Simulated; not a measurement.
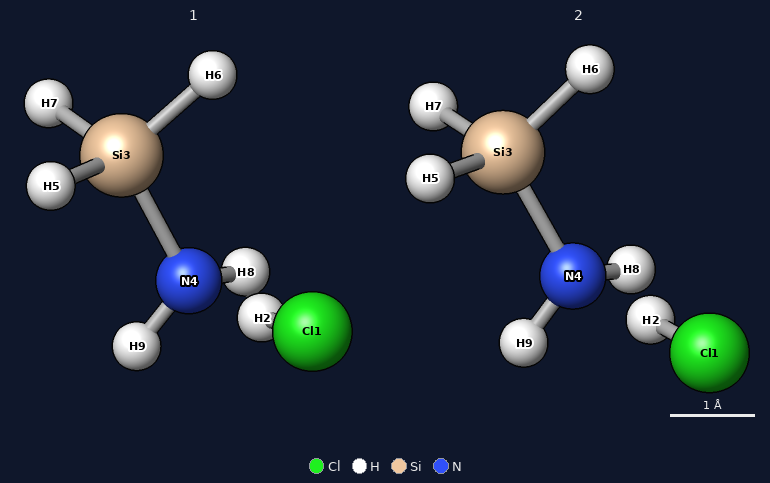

Two geometries of SiNH$_{6}$Cl, drawn at one scale. One is the start of a relaxation, the other its converged end. Style: ball-and-stick. Shown from a free direction.

These are results of RKS PBE0-D4/def2-TZVP, not measurements. Settings: force threshold 0.005 eV/Å; at most 200 steps.

### Which of the two is the end point?

Structure 2 is the relaxed one. Cl1 moves most after the best rigid fit: 0.31 Å. Largest moves by element: Cl 0.31 Å, H 0.13 Å, N 0.09 Å, Si 0.07 Å. Some distances before and after: Si3–N4 1.785 → 1.752 Å, Cl1–H2 1.361 → 1.335 Å, Si3–H7 1.508 → 1.489 Å, Si3–H5 1.498 → 1.481 Å. The energy falls by 0.044 eV in 8 geometry steps. The largest force component goes from 0.64 to 0.0049 eV/Å.

The PBE0-D4/def2-TZVP relaxation behind this (9 atoms in its input) took 6 s of wall time on 4 threads of AMD EPYC 9R45. The host was shared, and the program was a development build.
